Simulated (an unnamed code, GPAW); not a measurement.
# Work function of a 7-layer slab of Zn(0001) at several levels

How far do functional and basis move the work function of a 7-layer slab of Zn(0001)?

Calculated with GPAW 26.7.0 and the unnamed code; unnamed-code plane waves; slab in vacuum with a dipole correction, relaxation, in the first sound run; inputs show where later runs differ.

### Step 1. Starting point

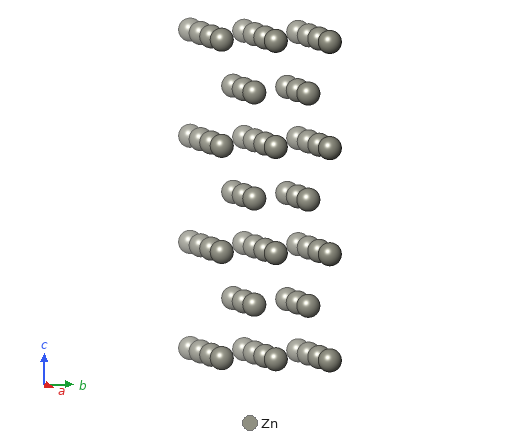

The cell as given, from the side, with the c axis up (zinc grey). 3×2×1 cells are drawn. Some periodic images of atoms are drawn too.

The cell holds 7 atoms: 7 Zn. Cell: a = 2.660 Å, b = 2.660 Å, c = 30.811 Å, α = 90.0°, β = 90.0°, γ = 60.0°. Vacuum lies along c.

As a file:

```cif
data_structure
_symmetry_space_group_name_H-M 'P 1'
_symmetry_Int_Tables_number 1
_cell_length_a 2.6600
_cell_length_b 2.6600
_cell_length_c 30.8109
_cell_angle_alpha 90.000
_cell_angle_beta 90.000
_cell_angle_gamma 60.000
_cell_volume 188.80
loop_
_atom_site_label
_atom_site_type_symbol
_atom_site_fract_x
_atom_site_fract_y
_atom_site_fract_z
_atom_site_occupancy
Zn1 Zn 0.00000 0.00000 0.25965 1
Zn2 Zn 0.66667 0.66667 0.33977 1
Zn3 Zn 0.00000 0.00000 0.41988 1
Zn4 Zn 0.66667 0.66667 0.50000 1
Zn5 Zn 0.00000 0.00000 0.58012 1
Zn6 Zn 0.66667 0.66667 0.66023 1
Zn7 Zn 0.00000 0.00000 0.74035 1
```

### Step 2. Relaxation

Forces are removed first; all later runs use this geometry. The lowest 3 atoms are held at bulk positions and keep their forces.

The input, input.yaml:

```yaml
crystal:
  lattice:
    - [2.66, 0.0, 0.0]
    - [1.33, 2.3036275741, 0.0]
    - [0.0, 0.0, 30.81088]
  atoms:
    - { symbol: Zn, position: [0.0, 0.0, 0.2596485397] }
    - { symbol: Zn, position: [0.6666666667, 0.6666666667, 0.3397656932] }
    - { symbol: Zn, position: [0.0, 0.0, 0.4198828466] }
    - { symbol: Zn, position: [0.6666666667, 0.6666666667, 0.5] }
    - { symbol: Zn, position: [0.0, 0.0, 0.5801171534] }
    - { symbol: Zn, position: [0.6666666667, 0.6666666667, 0.6602343068] }
    - { symbol: Zn, position: [0.0, 0.0, 0.7403514603] }
kpoints:
  mp_grid: { grid: [14, 14, 1] }
hamiltonian:
  xc: pbe
scf:
  occupations: { method: fermi_dirac, width: 0.1 }
efield:
  axis: 3
  dipole_correction: true
  ramp_width: 0.05
relax:
  f_tol: 0.02
  max_steps: 60
  constraints: [{ sites: [0, 1, 2] }]
output:
  write_potential: true
  write_density: true
  volumetric_format: npy
```

Started as:

```sh
dft run input.yaml --threads 4 --pin off --max-ram 8192MiB --backend cpu --events-out ev --progress --plain --runs-dir out
```

Numbers of over 12 decimals in the logs are rounded to 6 here.

The log of the run:

```text
Engine: dft, aarch64-unknown-linux-gnu
Pseudopotentials: kind: paw
Pseudopotential: Zn, paw, valence charge 12, recommended cutoff 420 eV (normal), Zn.paw
Functional definition: PBE
  parameter kappa = 0.804
  parameter beta = 0.066725
  exchange = pbe_x(kappa = kappa, mu = beta*pi^2/3)
  correlation = pbe_c(beta = beta)
Crystal: 7 atoms, lattice volume = 188.798 Å³
Basis set: ecut = 420 eV, 3769 PW (Γ), exchange–correlation on 36×36×432 points (8 copies of the dense FFT grid, shifted against one another)
Bands: 51, of which v1, the nominal top of the filled ones, is band 42 counted from 1 (41 counted from 0)
Symmetry: 6 space group operations
k-points: 24 of 196 (time reversal used)
Non-local potential: Zn, projectors of the file, l = 0: 2, l = 1: 2, l = 2: 3, l = 3: 1
PAW form: soft (Blöchl's): semilocal exchange-correlation on the pseudo side does not see the compensation charge
PAW one-centre angular grid: Zn, 590 points (default); XC on 64 Gauss nodes
Initial density: superposition of atomic densities (neutral atoms: chi_scale 0, normalization atom), corrected by the library's trained network
Initial wavefunctions: pseudopotential atomic-orbital guess
Functional: x = pbe(κ = 0.804, μ = 0.219515), c = pbe(β = 0.066725)
SCF iter   1: F=—  HF=-23232.990695 eV  |F-HF|=—  |Δ(HF+E_count)|=         —  Δρ=2.77e-3  dr2=6.71e-1  ethr=1.77e-3  p=0.000 e·Å  D=9.88e-14 V/Å  ΔV_dip=-0.00 eV  dr2_dipole=3.82e-6  V_vac-E_F(+/−)=4.13/4.13 eV  ⟨swp⟩=14.3  Hψ=7397  notcnv=0  defer=13
efield: sawtooth ramp at fractional position 0.9750 (placed from the atoms, in the widest stretch of the axis that holds none; the zero of the levels goes with the place), width 0.0500; the density the first Hamiltonian is built on has a dipole p = 0.000 e·Å; the dipole correction subtracts the counter field D = 9.88e-14 V/Å, which shifts the + side's vacuum level by -0.00 eV against the − side's; the planar-averaged density in the ramp window peaks in size at 2.5e-5 e/Å³
preconditioner: auto → LDOS  [metal: Δε(μ)=0.155 eV  Ē_g=10.571 eV  σ=0.100 eV  W_gap=0.35  n_scr=22 (ndim 8)  ℏωp=24.8 eV  f_vac=0.411  D(μ)=1.56/eV (n_scr^D=10)  β→1.0]
SCF iter   2: F=—  HF=-23232.972671 eV  |F-HF|=—  |Δ(HF+E_count)|=   1.80e-2  Δρ=2.09e-3  dr2=8.46e-2  ethr=7.99e-4  p=-0.000 e·Å  D=-6.40e-7 V/Å  ΔV_dip=0.00 eV  dr2_dipole=8.82e-6  V_vac-E_F(+/−)=4.09/4.09 eV  ⟨swp⟩=2.2  Hψ=1577  notcnv=0  defer=23
SCF iter   3: F=—  HF=-23232.968476 eV  |F-HF|=—  |Δ(HF+E_count)|=   4.19e-3  Δρ=1.05e-3  dr2=2.19e-3  ethr=1.01e-4  p=0.000 e·Å  D=9.46e-6 V/Å  ΔV_dip=-0.00 eV  dr2_dipole=1.57e-7  V_vac-E_F(+/−)=4.10/4.10 eV  ⟨swp⟩=2.7  Hψ=1975  notcnv=0  defer=23
SCF iter   4: F=—  HF=-23232.968131 eV  |F-HF|=—  |Δ(HF+E_count)|=   3.45e-4  Δρ=4.58e-4  dr2=3.34e-4  ethr=2.61e-6  p=-0.000 e·Å  D=-2.58e-6 V/Å  ΔV_dip=0.00 eV  dr2_dipole=8.16e-8  V_vac-E_F(+/−)=4.11/4.11 eV  ⟨swp⟩=2.1  Hψ=2302  notcnv=0  defer=23
SCF iter   5: F=—  HF=-23232.968028 eV  |F-HF|=—  |Δ(HF+E_count)|=   1.03e-4  Δρ=5.69e-5  dr2=6.75e-6  ethr=3.98e-7  p=-0.000 e·Å  D=-3.71e-6 V/Å  ΔV_dip=0.00 eV  dr2_dipole=4.37e-9  V_vac-E_F(+/−)=4.12/4.12 eV  ⟨swp⟩=2.5  Hψ=2497  notcnv=0  defer=23
SCF iter   6: F=-23232.968033 eV  HF=-23232.968033 eV  |F-HF|=2.29e-7  |Δ(HF+E_count)|=   4.91e-6  Δρ=1.46e-5  dr2=7.01e-7  ethr=8.04e-9  p=-0.000 e·Å  D=-9.00e-7 V/Å  ΔV_dip=0.00 eV  dr2_dipole=6.04e-12  V_vac-E_F(+/−)=4.12/4.12 eV  ⟨swp⟩=12.5  Hψ=13152  notcnv=0
SCF 1 converged in 6 iterations: F = -23232.968033 eV  dr2 = 7.01e-7
  Residual-converged pass: ⟨swp⟩=1.0  Hψ=1321  notcnv=0  max |occ|·‖R‖ = 7.1e-9 eV (tolerance 1.0e-8 eV)  dr2=7.01e-7  dr2_onsite=3.10e-8  max |Δocc| = 2.9e-11
  greatest PAW one-centre occupation: 0.982 electrons in one spin orbital (limit 2), on the Zn atom at site 6 (counted from 0), in its partial waves of l = 2
relax step   1: F+E_penalty+E_count = -23232.96803300 eV  Δ(F+E_penalty+E_count) = +0.000e0 eV  max|allowed force component| = 7.581e-2 eV/Å  Δτ_max = 0.0000 Å  (6 SCF iters, dr2 threshold 1.00e-5 eV, accepted)
Initial density: handed on by an earlier stage of this run
Initial wavefunctions: those handed on with the density
iter 1 solved again at ethr=9.68e-6 eV; its pass at ethr=3.10e-3 eV (dr2=8.13e-3 eV) is discarded
SCF iter   1: F=—  HF=-23232.969933 eV  |F-HF|=—  |Δ(HF+E_count)|=         —  Δρ=4.06e-4  dr2=9.77e-4  ethr=9.68e-6  p=-0.000 e·Å  D=-9.25e-7 V/Å  ΔV_dip=0.00 eV  dr2_dipole=6.43e-4  V_vac-E_F(+/−)=4.11/4.11 eV  ⟨swp⟩=2.0  Hψ=3649  notcnv=0  defer=21
efield: sawtooth ramp at fractional position 0.9750 (handed on by an earlier solve), width 0.0500; the density the first Hamiltonian is built on has a dipole p = -0.000 e·Å; the dipole correction subtracts the counter field D = -9.25e-7 V/Å, which shifts the + side's vacuum level by +0.00 eV against the − side's; the planar-averaged density in the ramp window peaks in size at 6.1e-6 e/Å³
preconditioner: auto → LDOS  [metal: Δε(μ)=0.097 eV  Ē_g=10.551 eV  σ=0.100 eV  W_gap=0.24  n_scr=22 (ndim 8)  ℏωp=24.8 eV  f_vac=0.410  D(μ)=1.73/eV (n_scr^D=12)  β→1.0]
SCF iter   2: F=—  HF=-23232.969955 eV  |F-HF|=—  |Δ(HF+E_count)|=   2.25e-5  Δρ=2.81e-4  dr2=1.23e-4  ethr=1.16e-6  p=0.001 e·Å  D=9.46e-4 V/Å  ΔV_dip=-0.03 eV  dr2_dipole=1.49e-5  V_vac-E_F(+/−)=4.09/4.12 eV  ⟨swp⟩=2.0  Hψ=2035  notcnv=0  defer=21
SCF iter   3: F=—  HF=-23232.969966 eV  |F-HF|=—  |Δ(HF+E_count)|=   1.11e-5  Δρ=3.00e-4  dr2=1.29e-4  ethr=1.47e-7  p=0.001 e·Å  D=6.24e-4 V/Å  ΔV_dip=-0.02 eV  dr2_dipole=1.60e-5  V_vac-E_F(+/−)=4.10/4.12 eV  ⟨swp⟩=2.0  Hψ=2209  notcnv=0  defer=21
SCF iter   4: F=—  HF=-23232.969918 eV  |F-HF|=—  |Δ(HF+E_count)|=   4.80e-5  Δρ=3.04e-5  dr2=1.08e-6  ethr=1.47e-7  p=0.001 e·Å  D=7.16e-4 V/Å  ΔV_dip=-0.02 eV  dr2_dipole=2.04e-8  V_vac-E_F(+/−)=4.10/4.12 eV  ⟨swp⟩=2.0  Hψ=2109  notcnv=0  defer=21
SCF iter   5: F=—  HF=-23232.969945 eV  |F-HF|=—  |Δ(HF+E_count)|=   2.72e-5  Δρ=7.40e-6  dr2=1.37e-7  ethr=1.29e-9  p=0.001 e·Å  D=7.59e-4 V/Å  ΔV_dip=-0.02 eV  dr2_dipole=3.58e-8  V_vac-E_F(+/−)=4.09/4.12 eV  ⟨swp⟩=3.3  Hψ=2896  notcnv=0  defer=21
SCF iter   6: F=-23232.969945 eV  HF=-23232.969945 eV  |F-HF|=1.14e-8  |Δ(HF+E_count)|=   1.08e-7  Δρ=1.55e-6  dr2=5.86e-9  ethr=1.19e-10  p=0.001 e·Å  D=7.59e-4 V/Å  ΔV_dip=-0.02 eV  dr2_dipole=3.44e-12  V_vac-E_F(+/−)=4.09/4.12 eV  ⟨swp⟩=11.0  Hψ=11126  notcnv=0
SCF 2 converged in 6 iterations: F = -23232.969945 eV  dr2 = 5.86e-9
relax step   2: F+E_penalty+E_count = -23232.96994541 eV  Δ(F+E_penalty+E_count) = -1.912e-3 eV  max|allowed force component| = 2.130e-2 eV/Å  Δτ_max = 0.0347 Å  (6 SCF iters, accepted)
SCF iter   1: F=—  HF=-23232.970177 eV  |F-HF|=—  |Δ(HF+E_count)|=         —  Δρ=2.85e-4  dr2=1.32e-3  ethr=5.13e-6  p=0.001 e·Å  D=7.59e-4 V/Å  ΔV_dip=-0.02 eV  dr2_dipole=9.55e-4  V_vac-E_F(+/−)=4.09/4.11 eV  ⟨swp⟩=4.2  Hψ=3342  notcnv=0  defer=22
efield: sawtooth ramp at fractional position 0.9750 (handed on by an earlier solve), width 0.0500; the density the first Hamiltonian is built on has a dipole p = 0.001 e·Å; the dipole correction subtracts the counter field D = 7.59e-4 V/Å, which shifts the + side's vacuum level by -0.02 eV against the − side's; the planar-averaged density in the ramp window peaks in size at 2.7e-6 e/Å³
preconditioner: auto → LDOS  [metal: Δε(μ)=0.085 eV  Ē_g=10.543 eV  σ=0.100 eV  W_gap=0.21  n_scr=22 (ndim 8)  ℏωp=24.8 eV  f_vac=0.409  D(μ)=1.73/eV (n_scr^D=12)  β→1.0]
SCF iter   2: F=—  HF=-23232.970214 eV  |F-HF|=—  |Δ(HF+E_count)|=   3.64e-5  Δρ=1.94e-4  dr2=5.14e-4  ethr=1.58e-6  p=0.001 e·Å  D=1.43e-3 V/Å  ΔV_dip=-0.04 eV  dr2_dipole=3.75e-4  V_vac-E_F(+/−)=4.07/4.12 eV  ⟨swp⟩=1.5  Hψ=1559  notcnv=0  defer=21
SCF iter   3: F=—  HF=-23232.970191 eV  |F-HF|=—  |Δ(HF+E_count)|=   2.23e-5  Δρ=1.41e-4  dr2=9.65e-5  ethr=6.12e-7  p=0.001 e·Å  D=1.14e-3 V/Å  ΔV_dip=-0.04 eV  dr2_dipole=5.55e-5  V_vac-E_F(+/−)=4.08/4.12 eV  ⟨swp⟩=2.0  Hψ=1849  notcnv=0  defer=21
SCF iter   4: F=—  HF=-23232.970206 eV  |F-HF|=—  |Δ(HF+E_count)|=   1.52e-5  Δρ=4.05e-5  dr2=1.40e-5  ethr=1.15e-7  p=0.001 e·Å  D=1.16e-3 V/Å  ΔV_dip=-0.04 eV  dr2_dipole=9.95e-6  V_vac-E_F(+/−)=4.08/4.12 eV  ⟨swp⟩=2.0  Hψ=1914  notcnv=0  defer=21
SCF iter   5: F=—  HF=-23232.970207 eV  |F-HF|=—  |Δ(HF+E_count)|=   1.53e-7  Δρ=1.24e-5  dr2=1.82e-6  ethr=1.67e-8  p=0.001 e·Å  D=1.14e-3 V/Å  ΔV_dip=-0.04 eV  dr2_dipole=1.19e-6  V_vac-E_F(+/−)=4.08/4.11 eV  ⟨swp⟩=2.0  Hψ=2030  notcnv=0  defer=21
SCF iter   6: F=—  HF=-23232.970207 eV  |F-HF|=—  |Δ(HF+E_count)|=   4.73e-8  Δρ=4.60e-6  dr2=5.51e-7  ethr=2.16e-9  p=0.001 e·Å  D=1.15e-3 V/Å  ΔV_dip=-0.04 eV  dr2_dipole=4.43e-7  V_vac-E_F(+/−)=4.08/4.11 eV  ⟨swp⟩=2.0  Hψ=1888  notcnv=0  defer=21
SCF iter   7: F=—  HF=-23232.970207 eV  |F-HF|=—  |Δ(HF+E_count)|=   7.44e-9  Δρ=1.41e-6  dr2=1.33e-7  ethr=6.56e-10  p=0.001 e·Å  D=1.15e-3 V/Å  ΔV_dip=-0.04 eV  dr2_dipole=1.09e-7  V_vac-E_F(+/−)=4.08/4.11 eV  ⟨swp⟩=1.4  Hψ=1295  notcnv=0  defer=21
SCF iter   8: F=-23232.970207 eV  HF=-23232.970207 eV  |F-HF|=9.64e-10  |Δ(HF+E_count)|=   8.12e-9  Δρ=5.97e-7  dr2=9.35e-10  ethr=1.19e-10  p=0.001 e·Å  D=1.16e-3 V/Å  ΔV_dip=-0.04 eV  dr2_dipole=3.74e-10  V_vac-E_F(+/−)=4.08/4.11 eV  ⟨swp⟩=9.7  Hψ=9698  notcnv=0
SCF 3 converged in 8 iterations: F = -23232.970207 eV  dr2 = 9.35e-10
relax step   3: F+E_penalty+E_count = -23232.97020659 eV  Δ(F+E_penalty+E_count) = -2.612e-4 eV  max|allowed force component| = 4.048e-3 eV/Å  Δτ_max = 0.0233 Å  (8 SCF iters, accepted)
NSCF: frozen V_eff on 24 k-points
the band table was solved once a step of the walk had ended and its energy, with any forces and stress, was formed, with the checks that follow a solve (6121 applications of the Hamiltonian). They found nothing against the state; the energy, forces and stress were not computed again (output.eigenvalues in the input reference)
WARN: The output density's exchange-correlation potential varies sharply where the density is thin. Do not read a vacuum level from v_tot or v_xc, or from such a field of the output density. On a cell that repeats whose density bears no net charge and no dipole along the vacuum's axis use v_es (v_loc + v_h of the components); under efield.dipole_correction with no amplitude use v_es + v_field, which holds any externa [...]
SCF converged after 8 iterations
Free energy (F): -23232.970207 eV
Harris-Foulkes:  -23232.970207 eV  (|F-HF|=9.64e-10)
Internal energy: -23232.912962 eV  (E = F + TS)
E sigma→0 (E₀):  -23232.941584 eV
Entropy (-TS):   -0.057244 eV (-8.178 meV/atom)
Fermi energy:    4.415508 eV
Dipole field:    D = 0.001133 V/Å  (p = 0.001182 e·Å, saw-weighted, corrected)
Work function:   Φ+ = 4.0797 eV   Φ− = 4.1146 eV
Levels:          The Fermi level and band energies are counted from a zero that moves with the ramp; work functions are not
--- Per-component energies (eV) ---
  E_band       = -206.221328
  E_kinetic    = 915.512071
  E_local      = -115487.754641  (includes V_loc(G=0)·N_el)
  E_nonlocal   = 4273.311027
  E_hartree    = 56600.596686
  E_xc         = -962.920839
  E_vxc        = -366.775642  (∫ρ·V_xc dr)
  E_paw        = -12773.266983  (= ΣΔE_a)
  E_vpaw       = -2741.707039  (= ΣTr[D̂ρ^β])
  E_aug_tail   = -0.002571  (compensation charges beyond the density's cutoff)
  E_efield     = 0.000001  (sawtooth field / dipole correction)
  E_vefield    = -0.000589  (∫n·V_field dr)
  E_ewald      = 44201.612287
  E_smearing   = -0.057244  (= −TS)
  E_closure    = -0.000000  (closes the sum)
  Σ components = -23232.970207   (vs F -23232.970207, Δ=0.00e0)
--- Forces (eV/Å), atoms counted from 1 ---
  atom   1  Zn     0.00000000    -0.00000000    -0.06619703
  atom   2  Zn     0.00000000     0.00000000     0.07728567
  atom   3  Zn     0.00000000    -0.00000000    -0.01055583
  atom   4  Zn    -0.00000000     0.00000000    -0.00150552
  atom   5  Zn    -0.00000000    -0.00000000    -0.00325462
  atom   6  Zn    -0.00000000     0.00000000     0.00404830
  atom   7  Zn    -0.00000000    -0.00000000     0.00017313
  max |Σ_I F_I| component: 5.90e-6 eV/Å
--- Band table (eV; the first three rows and the last of 24) ---
  k-point 0: bands = [... 38 lower, -2.5212, -2.2836, -1.1721, 0.3316, 1.5679, 3.5206, 5.3620, 7.0792, ... 5 higher]
  k-point 1: bands = [... 38 lower, -2.5250, -2.0843, -1.0153, 0.4508, 1.7735, 3.6730, 5.5074, 7.2199, ... 5 higher]
  k-point 2: bands = [... 38 lower, -2.3646, -1.6935, -0.6018, 0.8017, 2.3596, 4.1309, 5.9423, 7.6407, ... 5 higher]
  k-point 23: bands = [... 38 lower, 4.3502, 4.6894, 4.9822, 5.2737, 6.0652, 6.0837, 6.4255, 6.5317, ... 5 higher]
--- Relaxed structure (3 steps of the walk, 3 accepted, 0 SCFs on fresh bases) ---
  F+E_penalty+E_count = -23232.97020659 eV   max|allowed force component| = 4.048e-3 eV/Å
  atoms:
    - { symbol: Zn, position: [0, 0, 0.259649] }
    - { symbol: Zn, position: [0.666667, 0.666667, 0.339766] }
    - { symbol: Zn, position: [0, 0, 0.419883] }
    - { symbol: Zn, position: [0.666667, 0.666667, 0.499934] }
    - { symbol: Zn, position: [-3.9886706800588285e-19, 0, 0.579931] }
    - { symbol: Zn, position: [0.666667, 0.666667, 0.660011] }
    - { symbol: Zn, position: [4.03859064173125e-18, 0, 0.742236] }
```

Elapsed: 19 s, on 4 threads of Arm Neoverse V1, shared host; peak memory 0.6 GiB; 73 s of CPU time.

Relaxation path:

```tsv
step	energy less that of the first step (eV)	largest force component (eV/Å)
1	0.0000	0.0758
2	-0.0019	0.0213
3	-0.0022	0.0040
```

The run keeps the 6 symmetry operations that it works with, so distortions that break them were not tested.

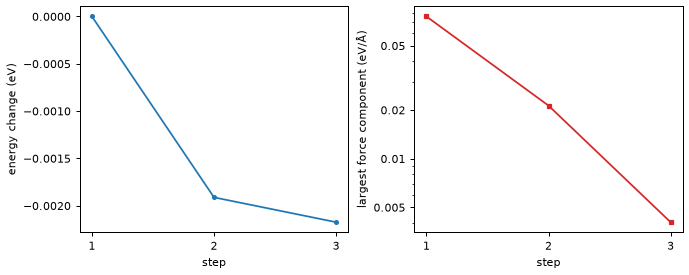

Energy and largest force along the relaxation.

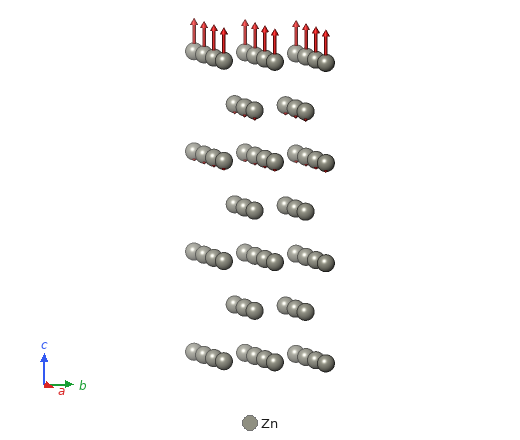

Displacements in the relaxation, exaggerated; the longest in the cell stands for 0.06 Å. 3×2×1 cells are drawn. Some periodic images of atoms are drawn too.

The atoms that moved most (Å):

```tsv
atom	dx	dy	dz	length
Zn7	0.000	0.000	0.058	0.058
Zn6	0.000	0.000	-0.007	0.007
Zn5	0.000	0.000	-0.006	0.006
```

Numbers from this step:

- free energy: -23232.9702 eV
- smearing term TS: 0.05724 eV
- symmetry operations: 6
- upper work function: 4.080 eV
- lower work function: 4.115 eV
- dipole along the normal: 0.001182 e·Å
- dipole field: 0.001133 V/Å
- vacuum level above: 8.495 eV
- vacuum level below: 8.530 eV

The electrostatic potential energy of an electron (with the applied field's), less the Fermi level, planar mean oscillates, so the rows of the table below give means over windows of 2.43 Å about each position, cut where the curve ends. Its maxima inside the range that stand out by 2 % of the span (Å: eV): 9.3: 0.647, 11.7: 0.695, 14.1: 0.672, 16.7: 0.662, 19.1: 0.678, 21.5: 0.900. Its minima: 8.0: -14.5, 10.4: -14.6, 13.0: -14.6, 15.4: -14.7, 17.8: -14.6, 20.4: -14.6, 22.8: -14.5.

Table of electrostatic potential energy of an electron (with the applied field's), less the Fermi level, planar mean by z; means over each step:

```tsv
z (Å)	electrostatic potential energy of an electron (with the applied field's), less the Fermi level, planar mean (eV)
1.22	4.11
3.65	4.11
6.08	2.90
8.51	-6.50
10.94	-6.61
13.37	-6.61
15.80	-6.65
18.23	-6.63
20.66	-6.56
23.09	-6.20
25.52	3.89
27.95	4.08
30.38	4.08
```

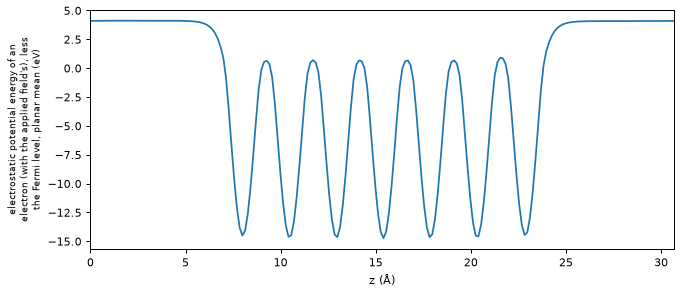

Electrostatic potential energy of an electron (with the applied field's), less the Fermi level, planar mean against z.

The valence density, planar mean oscillates, so the rows of the table below give means over windows of 2.43 Å about each position, cut where the curve ends. Its maxima inside the range that stand out by 2 % of the span (Å: e/Å³): 8.0: 2.62, 10.4: 2.55, 13.0: 2.58, 15.4: 2.62, 17.8: 2.59, 20.4: 2.53, 22.8: 2.57. Its minima: 9.3: 0.145, 11.7: 0.147, 14.1: 0.148, 16.7: 0.148, 19.1: 0.147, 21.7: 0.135.

The valence density, planar mean by z; means over each step:

```tsv
z (Å)	valence density, planar mean (e/Å³)
3.65	8.4e-5
6.08	0.0427
8.51	0.800
10.94	0.802
13.37	0.802
15.80	0.803
18.23	0.803
20.66	0.799
23.09	0.783
25.52	0.00676
27.95	1.4e-5
```

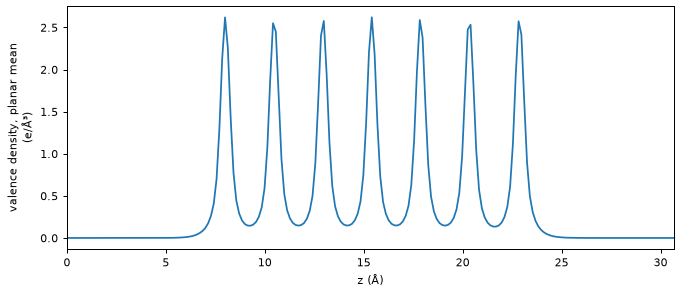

Valence density, planar mean against z.

The relaxation lowered the energy of the cell by 0.00217 eV.

(Part 1 of 3 ends here.)

[Logs are printed without paths, hosts, clocks, repeated set-up lines and the standing remarks that a program may print on its own settings, such as how far it seeks lower states.]

[Hosts, paths, dates, database ids (printed as entryN), source tags and the programs' standing remarks are cut or masked in the printed files.]
